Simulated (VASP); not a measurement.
# A VASP study of W (Tungsten) (LDA): structure first, properties next, part 2 of 4

What structure and properties does LDA give W (Tungsten), and how near are they to the measured ones? The start is a cell from a database of measured crystal structures.

VASP 6.6.1, plane waves and PAW; the level of theory is named at each step.

So far. Step 2 (Full relaxation (LDA)): It ends with forces that vanish by symmetry and a pressure of 0.10 GPa. The volume lies -3.2 % from that of the database's start, which holds the thermal and zero-point expansion of its experiment. LDA is known to overbind. Step 3 (Second relaxation): It ends with forces that vanish by symmetry and a pressure of 0.08 GPa. The volume moved by under 0.01 %: the run met its threshold at the first step.

**4. Density, ELF and potential (LDA)**

Level of this step: LDA; plane waves and PAW (W) (VASP).

The relaxed cell gets a fresh self-consistent run, on a basis set for its own volume, to fix the density and to check the remaining stress.

INCAR

```
SYSTEM = W
PREC = Accurate
ENCUT = 400
EDIFF = 1E-06
NELM = 100
ISMEAR = 1
SIGMA = 0.2
LREAL = .FALSE.
ALGO = Normal
GGA = CA
NBANDS = 9
LORBIT = 11
LWAVE = .FALSE.
LCHARG = .TRUE.
ISIF = 2
LELF = .TRUE.
LVHAR = .TRUE.
```

POSCAR

```
W
1.0
   -1.5651371244      1.5651371244      1.5651371244
    1.5651371244     -1.5651371244      1.5651371244
    1.5651371244      1.5651371244     -1.5651371244
W
1
Direct
    0.0000000000      0.0000000000      0.0000000000
```

KPOINTS

```
Automatic mesh
0
Gamma
10 10 10
0 0 0
```

PAW data sets: W (LDA family, release 64).

Launch:

```sh
$ mpirun -np 2 vasp_std
```

The program printed:

```text
[banner, memory and clock lines left out]
running    2 mpi-ranks, on    1 nodes
 distrk:  each k-point on    2 cores,    1 groups
 distr:  one band on    1 cores,    2 groups

 POSCAR found type information on POSCAR W
 POSCAR found :  1 types and       1 ions
 LDA part: xc-table for (Slater(with rela. corr.)+CA(PZ))
 , standard interpolation
|                                                                             |
|           W    W    AA    RRRRR   N    N  II  N    N   GGGG   !!!           |
|           W    W   A  A   R    R  NN   N  II  NN   N  G    G  !!!           |
|           W    W  A    A  R    R  N N  N  II  N N  N  G       !!!           |
|           W WW W  AAAAAA  RRRRR   N  N N  II  N  N N  G  GGG   !            |
|           WW  WW  A    A  R   R   N   NN  II  N   NN  G    G                |
|           W    W  A    A  R    R  N    N  II  N    N   GGGG   !!!           |
|                                                                             |
|     The number of bands has been changed from the values supplied in        |
|     The orbitals not found in the WAVECAR file will be initialized with     |
|     random numbers, which is usually adequate. For correlated               |
|     calculations, however, you should redo the groundstate calculation.     |
|     I found NBANDS = 9. Now, NBANDS = 10.                                   |
|                                                                             |

 POSCAR, INCAR and KPOINTS ok, starting setup
 FFT: planning ... GRIDC
 FFT: planning ... GRID_SOFT
 FFT: planning ... GRID
 WAVECAR not read
 entering main loop
       N       E                     dE             d eps       ncg     rms          rms(c)
DAV:   1     0.267912697713E+01    0.26791E+01   -0.26265E+03   940   0.416E+02
DAV:   2    -0.145620084746E+02   -0.17241E+02   -0.16848E+02  1126   0.109E+02
DAV:   3    -0.149025997199E+02   -0.34059E+00   -0.33601E+00  1086   0.115E+01
DAV:   4    -0.149032019042E+02   -0.60218E-03   -0.60215E-03  1060   0.561E-01
DAV:   5    -0.149032030640E+02   -0.11598E-05   -0.11597E-05  1066   0.228E-02    0.214E+01
DAV:   6    -0.143968560571E+02    0.50635E+00   -0.32751E-01  1018   0.346E+00    0.103E+01
DAV:   7    -0.141996963452E+02    0.19716E+00   -0.37170E-01  1024   0.350E+00    0.274E-01
DAV:   8    -0.141970143398E+02    0.26820E-02   -0.35084E-03  1030   0.412E-01    0.103E-01
DAV:   9    -0.141966495171E+02    0.36482E-03   -0.18260E-04  1058   0.555E-02    0.250E-02
DAV:  10    -0.141966499859E+02   -0.46873E-06   -0.13871E-05  1062   0.241E-02    0.189E-02
DAV:  11    -0.141966502809E+02   -0.29502E-06   -0.39030E-07   578   0.604E-03
   1 F= -.14196650E+02 E0= -.14196835E+02  d E =0.553260E-03
```

Elapsed: 1.8 s, on 2 MPI ranks of Intel Xeon 6975P-C (Granite Rapids), shared host; peak memory 0.19 GiB.

Parts of OUTCAR (step 4):

```text
The static configuration has the point symmetry O_h .

 Found     47 irreducible k-points:

   k-points           NKPTS =     47   k-points in BZ     NKDIM =     47   number of bands    NBANDS=     10

   NELECT =       6.0000    total number of electrons

 E-fermi :   8.2979

 k-point     1 :       0.0000    0.0000    0.0000
  band No.  band energies     occupation
      1      -1.5309      2.00000
      2       6.8369      2.00000
      3       6.8369      2.00000
      4       6.8369      2.00000
      5      10.4258     -0.00000
      6      10.4258     -0.00000
      7      23.5712      0.00000
      8      23.5712      0.00000
      9      23.5712      0.00000
    ...

 k-point     2 :       0.1000    0.0000    0.0000
  band No.  band energies     occupation
      1      -1.0474      2.00000
      2       6.5450      2.00000
      3       6.7590      2.00000
      4       7.3271      2.00000
      5      10.0154     -0.00000
      6      10.4373     -0.00000
      7      23.9651      0.00000
      8      24.4140      0.00000
      9      24.7172      0.00000
    ...

  Total        0.0073409      0.0073409      0.0073409     -0.0000000      0.0000000     -0.0000000
  in kB        0.7669069      0.7669069      0.7669069     -0.0000000      0.0000000     -0.0000000
  external PRESSURE =       0.7669069 kB  Pullay stress =       0.0000000 kB

 POSITION                                       TOTAL-FORCE (eV/Angst)
 -----------------------------------------------------------------------------------
      0.00000      0.00000      0.00000        -0.000000     -0.000000     -0.000000
 -----------------------------------------------------------------------------------
    total drift:                                0.000000      0.000000      0.000000

  FREE ENERGIE OF THE ION-ELECTRON SYSTEM (eV)
  ---------------------------------------------------
  free  energy   TOTEN  =       -14.1966502809 eV

  energy  without entropy=      -14.1972035409  energy(sigma->0) =      -14.19683470

[... 9 parts as in an earlier step ...]

[... 4 further parts left out ...]
```

Numbers from this step:

```
SCF cycles : 11
bands      : 10
pressure   : 0.07669 GPa
```

Valence electrons inside each PAW sphere by angular momentum. Sphere charges, by row:

```
atom  s (e)  p (e)  d (e)  tot (e)
  W1  0.693   0.75  4.232    5.675
```

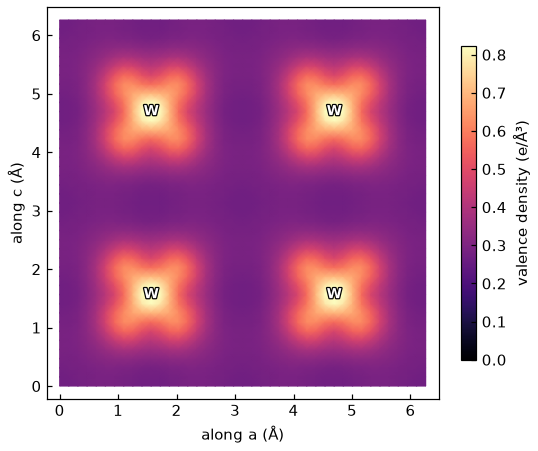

Valence density in the ac plane of the conventional cell at fractional y = 0.000, with atoms of W within 0.2 Å of it. It is the smooth field of the valence electrons, not physical close to the nuclei. The map starts off the cell's origin, so that atoms lie inside it.

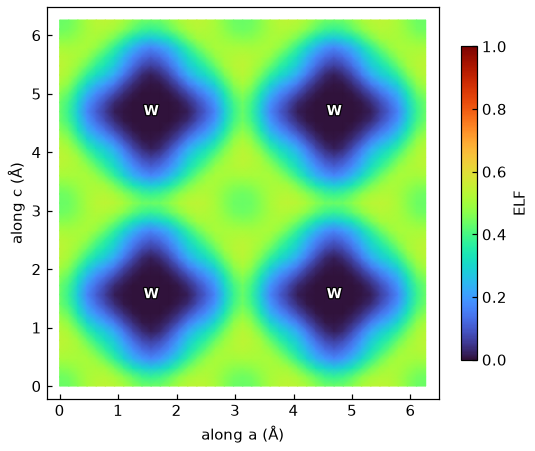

ELF in the ac plane of the conventional cell at fractional y = 0.000, with atoms of W within 0.2 Å of it. It is the smooth field of the valence electrons, not physical close to the nuclei. The map starts off the cell's origin, so that atoms lie inside it.

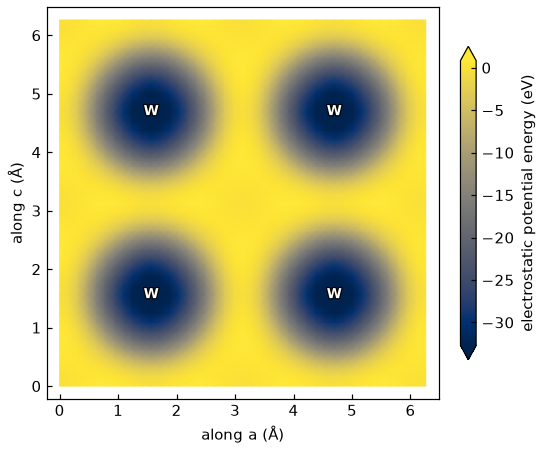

Electrostatic potential energy in the ac plane of the conventional cell at fractional y = 0.000, with atoms of W within 0.2 Å of it. With pseudopotentials it is smooth inside the atoms' cores, unlike the true potential. The map starts off the cell's origin, so that atoms lie inside it.

In this run the pressure is 0.08 GPa, small enough to go on.

**5. Band structure (LDA)**

The mesh alone shows little of the dispersion and can miss band extrema, so KPOINTS_OPT adds a path through the symmetry points after the self-consistent cycle.

INCAR

```
SYSTEM = W
PREC = Accurate
ENCUT = 400
EDIFF = 1E-06
NELM = 100
ISMEAR = 1
SIGMA = 0.2
LREAL = .FALSE.
ALGO = Normal
GGA = CA
NBANDS = 14
LORBIT = 11
LWAVE = .FALSE.
LCHARG = .FALSE.
KPAR = 2
```

POSCAR is that of step 4.

KPOINTS is that of step 4.

KPOINTS_OPT

```
Line mode
16
Line-mode
Reciprocal
  0.00000000   0.00000000   0.00000000 GAMMA
  0.50000000  -0.50000000   0.50000000 H

  0.50000000  -0.50000000   0.50000000 H
  0.00000000   0.00000000   0.50000000 N

  0.00000000   0.00000000   0.50000000 N
  0.00000000   0.00000000   0.00000000 GAMMA

  0.00000000   0.00000000   0.00000000 GAMMA
  0.25000000   0.25000000   0.25000000 P

  0.25000000   0.25000000   0.25000000 P
  0.50000000  -0.50000000   0.50000000 H

  0.25000000   0.25000000   0.25000000 P
  0.00000000   0.00000000   0.50000000 N
```

Launch:

```sh
$ mpirun -np 2 vasp_std
```

The program printed:

```text
[... set-up lines as in an earlier step ...]
 entering main loop
       N       E                     dE             d eps       ncg     rms          rms(c)
DAV:   1     0.461967948208E+01    0.46197E+01   -0.23951E+03  1332   0.293E+02
DAV:   2    -0.146233481486E+02   -0.19243E+02   -0.18478E+02  1658   0.887E+01
DAV:   3    -0.149029304767E+02   -0.27958E+00   -0.27939E+00  1742   0.835E+00
DAV:   4    -0.149032025554E+02   -0.27208E-03   -0.27207E-03  1676   0.309E-01
DAV:   5    -0.149032030657E+02   -0.51028E-06   -0.51069E-06  1778   0.119E-02    0.214E+01
DAV:   6    -0.143965135044E+02    0.50669E+00   -0.25328E-01  1772   0.247E+00    0.103E+01
DAV:   7    -0.141995052034E+02    0.19701E+00   -0.31375E-01  1756   0.255E+00    0.279E-01
DAV:   8    -0.141970561472E+02    0.24491E-02   -0.51903E-03  1648   0.368E-01    0.129E-01
DAV:   9    -0.141966522909E+02    0.40386E-03   -0.16451E-04  1822   0.400E-02    0.371E-02
DAV:  10    -0.141966498813E+02    0.24096E-05   -0.15365E-05  1670   0.213E-02    0.160E-02
DAV:  11    -0.141966502837E+02   -0.40239E-06   -0.57293E-07  1324   0.533E-03
   1 F= -.14196650E+02 E0= -.14196835E+02  d E =0.553106E-03
 Start KPOINTS_OPT (optional k-point list driver)
k-point batch [1-47\96]
       N       E                     dE             ncg
DAV:   1     0.230477402052E+04   -0.59468E+04     1340
DAV:   2     0.138965869494E+04   -0.91512E+03     1718
DAV:   3     0.137652673604E+04   -0.13132E+02     1712
DAV:   4     0.137651104560E+04   -0.15690E-01     1610
DAV:   5     0.137651100200E+04   -0.43594E-04     1720
DAV:   6     0.137651100180E+04   -0.20533E-06     1596
[...]
k-point batch [95-96\96]
       N       E                     dE             ncg
DAV:   1     0.110620628216E+05   -0.39195E+03       56
DAV:   2     0.110294057075E+05   -0.32657E+02       62
DAV:   3     0.110290798989E+05   -0.32581E+00       74
DAV:   4     0.110290794523E+05   -0.44661E-03       62
DAV:   5     0.110290794510E+05   -0.13184E-05       80
DAV:   6     0.110290794509E+05   -0.51514E-08       62
```

Run time: 3.4 s. Hardware: 2 MPI ranks; peak memory 0.21 GiB.

OUTCAR, selected parts (step 5):

```text
   k-points           NKPTS =     47   k-points in BZ     NKDIM =     47   number of bands    NBANDS=     14

   NELECT =       6.0000    total number of electrons

 E-fermi :   8.2980

 k-point     5 :       0.4000    0.0000    0.0000
  band No.  band energies     occupation
      1       1.7656      2.00000
      2       4.6070      2.00000
      3       7.8572      2.00784
      4      10.4371     -0.00000
      5      11.1529     -0.00000
      6      13.2934      0.00000
      7      21.0200      0.00000
      8      21.1362      0.00000
    ...

  Total        0.0073770      0.0073770      0.0073770      0.0000000     -0.0000000      0.0000000
  in kB        0.7706809      0.7706809      0.7706809      0.0000000     -0.0000000      0.0000000
  external PRESSURE =       0.7706809 kB  Pullay stress =       0.0000000 kB

 POSITION                                       TOTAL-FORCE (eV/Angst)
 -----------------------------------------------------------------------------------
      0.00000      0.00000      0.00000         0.000000     -0.000000      0.000000
 -----------------------------------------------------------------------------------
    total drift:                                0.000000     -0.000000      0.000000

  FREE ENERGIE OF THE ION-ELECTRON SYSTEM (eV)
  ---------------------------------------------------
  free  energy   TOTEN  =       -14.1966502837 eV

  energy  without entropy=      -14.1972033902  energy(sigma->0) =      -14.19683465

[... 13 parts as in an earlier step ...]

[... 3 further parts left out ...]
```

Spin-orbit coupling is off here; with elements this heavy it splits and shifts levels by tenths of an eV or more.

This step gave:

| Property | Result |
| --- | --- |
| bands | 14 |
| pressure | 0.07707 GPa |

Electronic bands along the path, in eV, zero at the Fermi level; # counts the bands kept:

```
    point     #1     #2     #3     #4    #5    #6
        Γ  -9.83  -1.46  -1.46  -1.46  2.13  2.13
        H  -6.22  -6.22   5.22   5.22  5.22  8.63
        N  -6.58  -3.88   0.85   2.05  3.05  6.27
        Γ  -9.83  -1.46  -1.46  -1.46  2.13  2.13
        P  -3.15  -3.15  -3.15   3.22  3.22  6.94
        H  -6.22  -6.22   5.22   5.22  5.22  8.63
jump to P  -3.15  -3.15  -3.15   3.22  3.22  6.94
        N  -6.58  -3.88   0.85   2.05  3.05  6.27
```

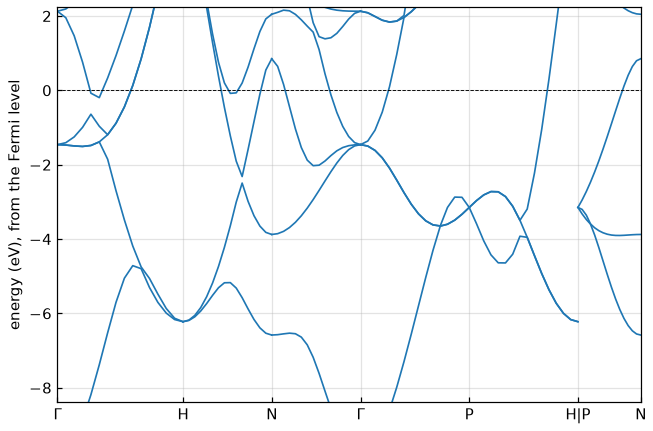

Electronic bands along the path.

There is no gap at this level.

**6. Density of states (LDA)**

Here the states are counted by energy and projected on the atoms. The mesh is finer than in the run before.

Edit INCAR of step 5 so:

```diff
@@ -5,3 +5,3 @@
 NELM = 100
-ISMEAR = 1
+ISMEAR = -5
 SIGMA = 0.2
@@ -15 +15,2 @@
 KPAR = 2
+NEDOS = 2001
```

POSCAR is that of step 5.

KPOINTS

```
Automatic mesh
0
Gamma
15 15 15
0 0 0
```

Launch:

```sh
$ mpirun -np 2 vasp_std
```

The program printed:

```text
[... set-up lines as in an earlier step ...]
 entering main loop
       N       E                     dE             d eps       ncg     rms          rms(c)
DAV:   1     0.519200616916E+01    0.51920E+01   -0.23751E+03  3392   0.293E+02
DAV:   2    -0.146334082366E+02   -0.19825E+02   -0.19210E+02  4290   0.904E+01
DAV:   3    -0.149065671193E+02   -0.27316E+00   -0.27281E+00  4512   0.820E+00
DAV:   4    -0.149068356551E+02   -0.26854E-03   -0.26834E-03  4266   0.310E-01
DAV:   5    -0.149068361725E+02   -0.51736E-06   -0.51758E-06  4542   0.122E-02    0.214E+01
DAV:   6    -0.143987457383E+02    0.50809E+00   -0.25645E-01  4590   0.247E+00    0.103E+01
DAV:   7    -0.142079568392E+02    0.19079E+00   -0.31573E-01  4588   0.255E+00    0.288E-01
DAV:   8    -0.142061310607E+02    0.18258E-02   -0.49362E-03  3992   0.371E-01    0.199E-01
DAV:   9    -0.142057043563E+02    0.42670E-03   -0.26173E-04  4606   0.492E-02    0.808E-02
DAV:  10    -0.142056687730E+02    0.35583E-04   -0.34246E-05  4332   0.316E-02    0.150E-02
DAV:  11    -0.142056718663E+02   -0.30933E-05   -0.12249E-06  4120   0.772E-03    0.797E-03
DAV:  12    -0.142056720217E+02   -0.15544E-06   -0.66946E-09  2070   0.378E-04
   1 F= -.14205672E+02 E0= -.14205672E+02  d E =0.000000E+00
 -----------------------------------------------------------------------------
|                                                                             |
|           W    W    AA    RRRRR   N    N  II  N    N   GGGG   !!!           |
|           W    W   A  A   R    R  NN   N  II  NN   N  G    G  !!!           |
|           W    W  A    A  R    R  N N  N  II  N N  N  G       !!!           |
|           W WW W  AAAAAA  RRRRR   N  N N  II  N  N N  G  GGG   !            |
|           WW  WW  A    A  R   R   N   NN  II  N   NN  G    G                |
|           W    W  A    A  R    R  N    N  II  N    N   GGGG   !!!           |
|                                                                             |
|     Tetrahedron method does not include variations of the Fermi             |
|     occupations, so forces and stress will be inaccurate. We suggest        |
|     using a different smearing scheme ISMEAR = 1 or 2 for metals in         |
|     relaxations.                                                            |
|                                                                             |
 -----------------------------------------------------------------------------
```

Run time: 5.2 s. Hardware: 2 MPI ranks; peak memory 0.25 GiB; 9.3 s of CPU time.

Parts of OUTCAR (step 6):

```text
   k-points           NKPTS =    120   k-points in BZ     NKDIM =    120   number of bands    NBANDS=     14

   NELECT =       6.0000    total number of electrons

 E-fermi :   8.2319

 k-point     1 :       0.0000    0.0000    0.0000
  band No.  band energies     occupation
      1      -1.5321      2.00000
      2       6.8478      2.00000
      3       6.8478      2.00000
      4       6.8478      2.00000
      5      10.4291      0.00000
      6      10.4291      0.00000
      7      23.5682      0.00000
      8      23.5682      0.00000
      9      23.5682      0.00000
    ...

  Total       -0.0102498     -0.0102498     -0.0102498      0.0000000     -0.0000000      0.0000000
  in kB       -1.0707978     -1.0707978     -1.0707978      0.0000000     -0.0000000      0.0000000
  external PRESSURE =      -1.0707978 kB  Pullay stress =       0.0000000 kB

 POSITION                                       TOTAL-FORCE (eV/Angst)
 -----------------------------------------------------------------------------------
      0.00000      0.00000      0.00000         0.000000     -0.000000      0.000000
 -----------------------------------------------------------------------------------
    total drift:                                0.000000     -0.000000     -0.000000

  FREE ENERGIE OF THE ION-ELECTRON SYSTEM (eV)
  ---------------------------------------------------
  free  energy   TOTEN  =       -14.2056720217 eV

  energy  without entropy=      -14.2056720217  energy(sigma->0) =      -14.20567202

[... 6 parts as in an earlier step ...]

[... 10 further parts left out ...]
```

With tetrahedra the forces and stress of a metal are not exact derivatives of the energy.

Numbers from this step:

- SCF cycles: 12
- irreducible k-points: 120
- free energy (TOTEN): -14.21 eV
- Fermi energy: 8.232 eV
- pressure: -0.1071 GPa
- DOS at the Fermi level: 0.3838 states/eV/cell

The density of states has structure finer than the step of the table below, so its rows give means over 2 eV, whole bins alone (the curve runs from -12.0 to 7.98 eV). Peaks (eV: height): total -5.0: 1.18, -3.5: 2.94, -2.1: 2.02, 3.2: 3.40; W d -4.8: 0.835, -3.5: 2.53, -2.1: 1.51, 3.2: 3.18; W p -4.8: 0.108, -3.5: 0.332, -2.0: 0.343, 3.2: 0.0873; W s -6.3: 0.289, -2.0: 0.0558, 3.1: 0.0671.

States under -12.0 eV and over 8.0 eV are left out. Table of density of states by energy, zero at the Fermi level; means over each step; values in states/eV/cell:

```
energy (eV)    total      W d     W p      W s
        -10  0.00999   2.1e-5  3.4e-4  0.00860
         -8   0.0956  0.00602  0.0102   0.0701
         -6    0.641    0.357  0.0556    0.189
         -4     1.02    0.838  0.0959   0.0458
         -2     1.05    0.797   0.173   0.0278
          0    0.505    0.392  0.0661   0.0121
          2     1.08    0.977  0.0372   0.0156
          4    0.925    0.792  0.0674   0.0346
          6    0.315    0.230  0.0563   0.0142
```

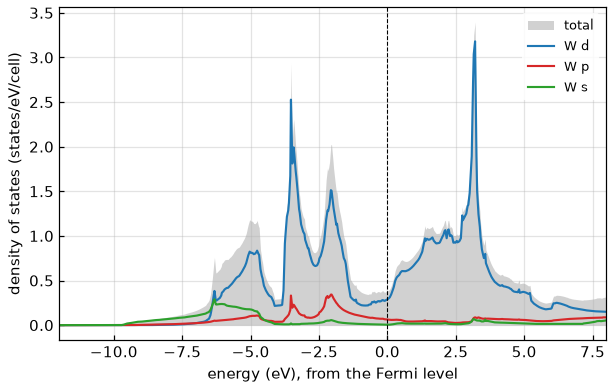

Density of states, plotted against energy.

The finer mesh and the other smearing move the Fermi level by -0.07 eV from the 10×10×10 run, one measure of the sampling error in the zero of the bands above. Of the states within 0.3 eV of the Fermi level, the largest shares in the PAW spheres are W d 76 % and W p 15 %. The rest lies in smaller channels or between the spheres.

(Continued in part 3 of 4.)

[Lines on the potential files, build, host, timing and source positions are cut from VASP's logs without a mark.]

[Logs are printed without paths, hosts, clocks, repeated set-up lines and the standing remarks that a program may print on its own settings, such as how far it seeks lower states.]

[Hosts, paths, dates, database ids (printed as entryN), source tags and the programs' standing remarks are cut or masked in the printed files.]

[A measured line is paired with the nearest computed mode of its activity, which favours agreement.]

[In band tables of VASP the shares of atoms and orbitals are scaled to a sum of 1 inside the atoms' spheres.]
